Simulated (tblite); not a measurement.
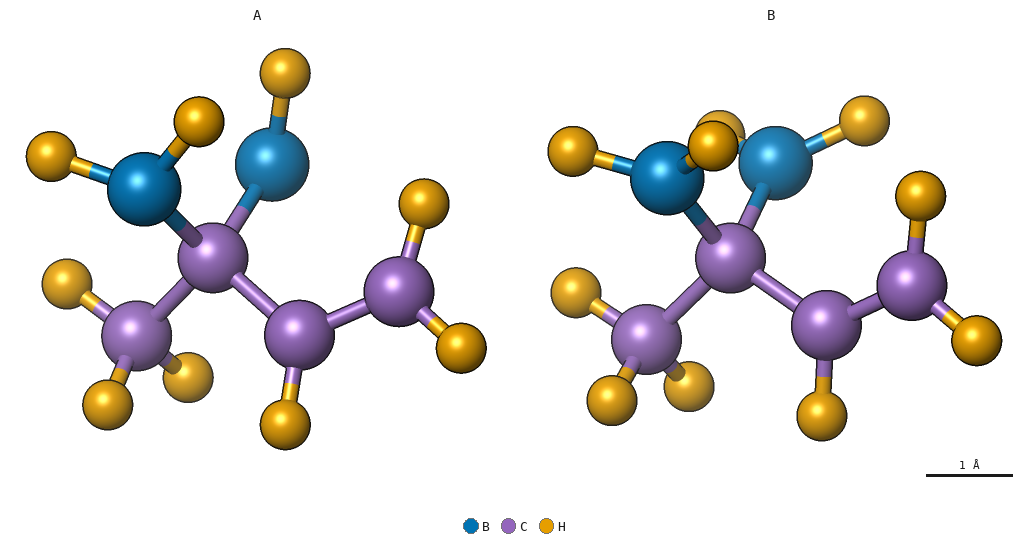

Two geometries of C4H10B2, drawn at one scale. One is the start of a relaxation, the other its converged end. Style: ball-and-stick. Shown at a tilt.

Method: GFN2-xTB geometry optimisation, gas phase (tblite). 

Which of the two is the end point?

Structure B is the relaxed one. The largest move after the best rigid fit is that of an H atom, 1.07 Å. Largest moves by element: H 1.07 Å, C 0.30 Å, B 0.24 Å. Some distances before and after: B–H 1.208 → 1.169 Å, C–H 1.120 → 1.089 Å, C–C 1.517 → 1.544 Å, B–C 1.600 → 1.581 Å. Among the angles between lasting bonds that change: C–C–H 123.6° → 113.8°, C–C–C 118.0° → 127.2°, B–C–B 105.6° → 98.4°. Groups turn about C–C by about 30°. After 101 geometry steps the energy has fallen by 18.5 kcal/mol.

Time and hardware: the GFN2-xTB geometry optimisation behind this (16 atoms in its input) took 1.2 s of wall time on one thread of AMD EPYC, with a peak memory of 0.18 GiB. The host was shared, so the time is rough.
